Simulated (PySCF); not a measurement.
**Run report: GeBrF3, geometry relaxation**

- system: GeBrF3, SMILES [F][Ge]([F])([F])[Br]
- method: PBE0-D3(BJ)/def2-SVP geometry optimisation, gas phase (PySCF 2.14.0)

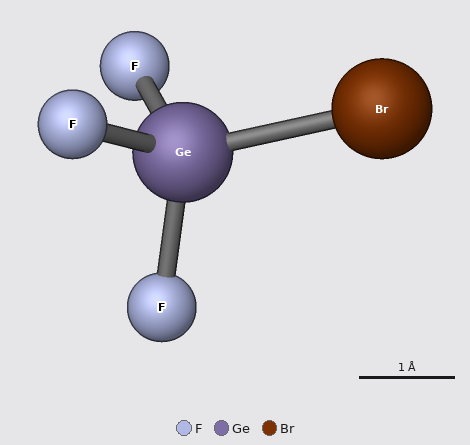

**Figure 1.** The structure as given in the input (ball-and-stick view, seen at a tilt). Sticks mark near contacts. Bond lengths as drawn: Br–Ge 2.23 Å and F–Ge 1.70 Å.

## Summary

- outcome: converged
- total energy: −4949.188559 hartree
- dipole moment: 1.69 D
- point group: C3v
- hardware: 1 CPU thread, shared host
- wall time: 55 s
- peak memory: 0.42 GiB

## The input
```
{"job": {"xc": "PBE0", "basis": "def2-SVP", "d3": "d3bj", "grid": 1, "shake": 0.01, "kind": "geom"}, "charge": 0, "multiplicity": 1}
F     -0.786330    -0.745370    -1.332910
Ge    -0.037000    -0.000840    -0.005220
F     -0.759810    -0.729010     1.355700
F     -0.568140     1.612130     0.008340
Br     2.184860    -0.170880    -0.063800
```

The first line tells a small driver script what to run in PySCF; the rest is the geometry in Å.

Launched with:
```bash
OMP_NUM_THREADS=1 python <driver script> task.json out
```

## Log
```
step   0  E = -4949.18764262  max force = 0.007936
step   1  E = -4949.18753929  max force = 0.012771
step   2  E = -4949.18839330  max force = 0.002066
step   3  E = -4949.18843878  max force = 0.000973
step   4  E = -4949.18845464  max force = 0.000469
step   5  E = -4949.18846822  max force = 0.000975
step   6  E = -4949.18848634  max force = 0.001429
step   7  E = -4949.18850567  max force = 0.001104
step   8  E = -4949.18853683  max force = 0.000575
step   9  E = -4949.18855424  max force = 0.000501
step  10  E = -4949.18855887  max force = 0.000258
optimisation converged
```

## Trajectory as extended XYZ (Å, eV, eV/Å), 11 frames, from step=0 to step=10
```
5
Properties=species:S:1:pos:R:3:forces:R:3 step=0 energy=-134674.25543
F    -0.7863   -0.7454   -1.3329   -0.0574  -0.1677  -0.4081
Ge   -0.0370   -0.0008   -0.0052   -0.2175  -0.0887   0.1968
F    -0.7598   -0.7290    1.3557    0.1155  -0.0818   0.2165
F    -0.5681    1.6121    0.0083    0.0149   0.3705  -0.0200
Br    2.1849   -0.1709   -0.0638    0.1445  -0.0323   0.0147
5
Properties=species:S:1:pos:R:3:forces:R:3 step=1 energy=-134674.25262
F    -0.9834   -0.9397   -1.3988    0.1347   0.2752   0.5740
Ge   -0.2192   -0.1999   -0.0392   -0.1338   0.2185  -0.2105
F    -0.8285   -0.8753    1.4168   -0.0510   0.1364  -0.3561
F    -0.6207    1.4797   -0.0558    0.0608  -0.6567   0.0132
Br    2.0014   -0.5038   -0.1425   -0.0107   0.0267  -0.0206
5
Properties=species:S:1:pos:R:3:forces:R:3 step=2 energy=-134674.27586
F    -0.9918   -0.9267   -1.3706   -0.0336   0.0020   0.0674
Ge   -0.2056   -0.1995   -0.0396    0.1062   0.0324  -0.0454
F    -0.8444   -0.8690    1.3947   -0.0580  -0.0138  -0.0163
F    -0.6229    1.4570   -0.0541    0.0080  -0.0382   0.0053
Br    2.0143   -0.5008   -0.1500   -0.0227   0.0176  -0.0111
5
Properties=species:S:1:pos:R:3:forces:R:3 step=3 energy=-134674.27709
F    -1.0014   -0.9262   -1.3596   -0.0336  -0.0232  -0.0050
Ge   -0.2002   -0.1991   -0.0397    0.0500  -0.0069   0.0052
F    -0.8492   -0.8685    1.3903   -0.0182  -0.0106   0.0069
F    -0.6172    1.4556   -0.0527    0.0098   0.0314   0.0022
Br    2.0175   -0.5008   -0.1578   -0.0080   0.0093  -0.0094
5
Properties=species:S:1:pos:R:3:forces:R:3 step=4 energy=-134674.27753
F    -1.0139   -0.9276   -1.3499   -0.0135  -0.0125  -0.0104
Ge   -0.1975   -0.1992   -0.0396   -0.0107  -0.0127   0.0133
F    -0.8489   -0.8669    1.3906    0.0092   0.0002   0.0073
F    -0.6082    1.4574   -0.0512    0.0118   0.0241  -0.0007
Br    2.0182   -0.5027   -0.1694    0.0031   0.0009  -0.0094
5
Properties=species:S:1:pos:R:3:forces:R:3 step=5 energy=-134674.27789
F    -1.0334   -0.9293   -1.3364    0.0059   0.0036  -0.0038
Ge   -0.1962   -0.1996   -0.0392   -0.0501  -0.0085   0.0099
F    -0.8427   -0.8627    1.3958    0.0279   0.0093   0.0066
F    -0.5949    1.4606   -0.0498    0.0068   0.0042  -0.0031
Br    2.0168   -0.5080   -0.1899    0.0095  -0.0085  -0.0096
5
Properties=species:S:1:pos:R:3:forces:R:3 step=6 energy=-134674.27839
F    -1.0723   -0.9313   -1.3091    0.0283   0.0237   0.0052
Ge   -0.1957   -0.2001   -0.0381   -0.0735   0.0037   0.0038
F    -0.8228   -0.8523    1.4107    0.0435   0.0170   0.0043
F    -0.5714    1.4661   -0.0481   -0.0088  -0.0236  -0.0048
Br    2.0117   -0.5213   -0.2348    0.0105  -0.0208  -0.0086
5
Properties=species:S:1:pos:R:3:forces:R:3 step=7 energy=-134674.27891
F    -1.1074   -0.9313   -1.2832    0.0353   0.0302   0.0080
Ge   -0.1963   -0.2001   -0.0367   -0.0568   0.0147  -0.0021
F    -0.7962   -0.8415    1.4283    0.0386   0.0158   0.0021
F    -0.5548    1.4703   -0.0473   -0.0223  -0.0364  -0.0024
Br    2.0044   -0.5364   -0.2807    0.0052  -0.0242  -0.0055
5
Properties=species:S:1:pos:R:3:forces:R:3 step=8 energy=-134674.27976
F    -1.1270   -0.9292   -1.2682    0.0162   0.0180   0.0069
Ge   -0.1980   -0.1991   -0.0351   -0.0047   0.0186  -0.0083
F    -0.7698   -0.8341    1.4432    0.0139   0.0072   0.0007
F    -0.5531    1.4717   -0.0461   -0.0225  -0.0296   0.0028
Br    1.9975   -0.5484   -0.3134   -0.0029  -0.0142  -0.0021
5
Properties=species:S:1:pos:R:3:forces:R:3 step=9 energy=-134674.28024
F    -1.1311   -0.9267   -1.2644   -0.0056   0.0004   0.0013
Ge   -0.1984   -0.1977   -0.0344    0.0258   0.0076  -0.0070
F    -0.7538   -0.8322    1.4499   -0.0048  -0.0023   0.0022
F    -0.5618    1.4706   -0.0433   -0.0096  -0.0056   0.0045
Br    1.9947   -0.5529   -0.3273   -0.0058  -0.0001  -0.0010
5
Properties=species:S:1:pos:R:3:forces:R:3 step=10 energy=-134674.28036
F    -1.1358   -0.9259   -1.2603   -0.0036  -0.0016  -0.0011
Ge   -0.1976   -0.1973   -0.0343    0.0133   0.0007  -0.0026
F    -0.7469   -0.8321    1.4522   -0.0032  -0.0032   0.0014
F    -0.5638    1.4703   -0.0409   -0.0034   0.0018   0.0032
Br    1.9938   -0.5539   -0.3362   -0.0031   0.0022  -0.0010
```

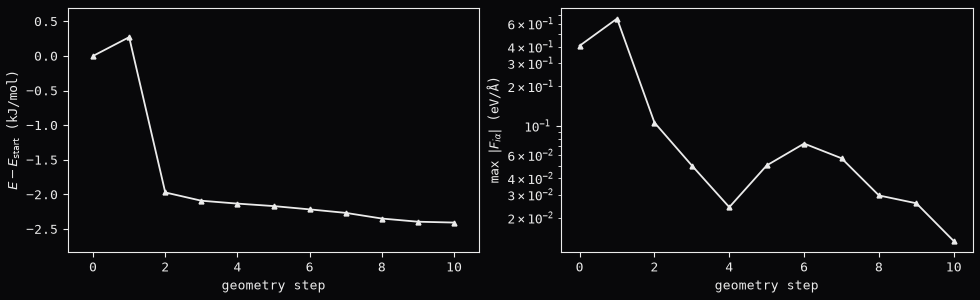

**Figure 2.** Progress of the relaxation, step by step (steps are counted from 0).

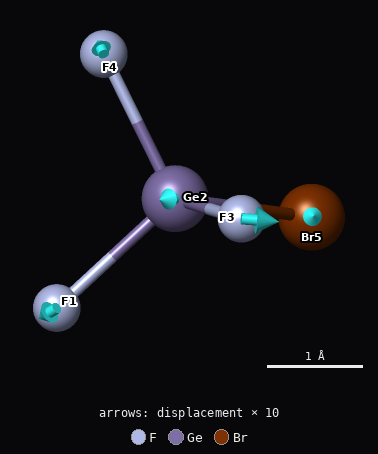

**Figure 3.** The starting structure with the displacements as teal arrows, magnified 10 times (ball-and-stick view, seen at a tilt). The two geometries are laid on each other by the best rigid fit. F3 moves most after the best rigid fit: 0.040 Å. Largest moves by element: F 0.040 Å, Ge 0.025 Å, Br 0.020 Å. Among the contacts that change: Ge2–Br5 2.229 → 2.241 Å, F1–Ge2 1.697 → 1.707 Å. Among the angles that change: F3–Ge2–Br5 114.3° → 111.9°, F1–Ge2–F3 104.5° → 106.8°. After 10 geometry steps the energy has fallen by 2.41 kJ/mol. The largest force component goes from 0.41 to 0.013 eV/Å. (Atoms are counted from 1 in the order of the input.)

Hardware used: one thread of Arm Neoverse V2. The machine was shared with other jobs.
